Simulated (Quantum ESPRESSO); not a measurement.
# Band structure of BiTeI

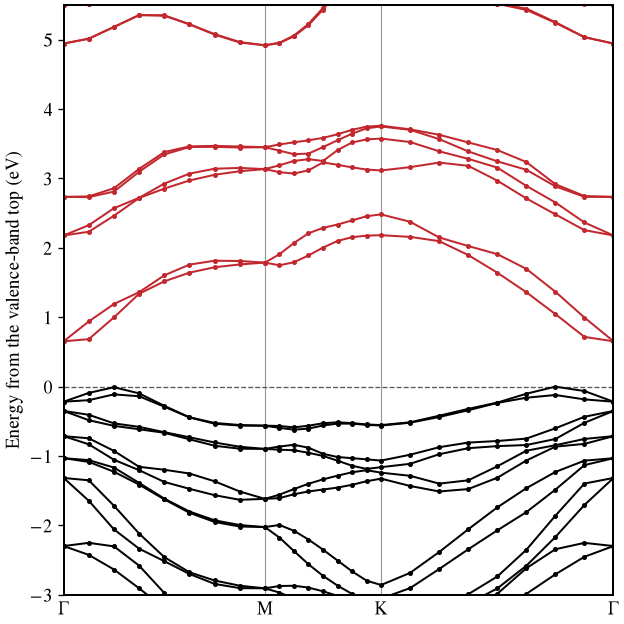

A single layer of BiTeI with a hexagonal cell, 3.8 Å from its lowest to its highest nuclei, a = 4.427 Å in the plane. The plot shows bands computed with PBE and spin–orbit coupling in Quantum ESPRESSO (a plane-wave cutoff of 1197 eV). Dots are the computed points. Zero is the top of the valence band.

On the lines shown, the highest filled state is between Γ and K (about 25 % of the way from Γ), the lowest empty one at Γ. The gap between them is 0.65 eV and indirect; the smallest vertical gap is 0.77 eV, between Γ and M (about 13 % of the way from Γ). Another maximum, between Γ and M (about 25 % of the way from Γ), lies only 8 meV lower. PBE as a rule gives too small a gap, so the measured one is probably larger.

| point | highest filled (eV) | lowest empty (eV) | difference (eV) |
| --- | --- | --- | --- |
| Γ | −0.22 | 0.65 | 0.87 |
| M | −0.56 | 1.79 | 2.35 |
| K | −0.55 | 2.18 | 2.74 |

Measured cost of this study's runs, whether or not they are used above (Quantum ESPRESSO's pw.x, PBE, spin-orbit, BiTeI, 3 atoms, cutoff 88 Ry), all on 8 MPI ranks of Arm Neoverse V2, shared host:

| run | k-mesh | wall time |
| --- | --- | --- |
| SCF | 9×9×1 | 3.3 min |
| bands at fixed density | – | 1.9 min |

Each time is that of one step. Some steps read the files of earlier runs, which need not all be listed here.

[This study's Quantum ESPRESSO runs used version 7.5.]
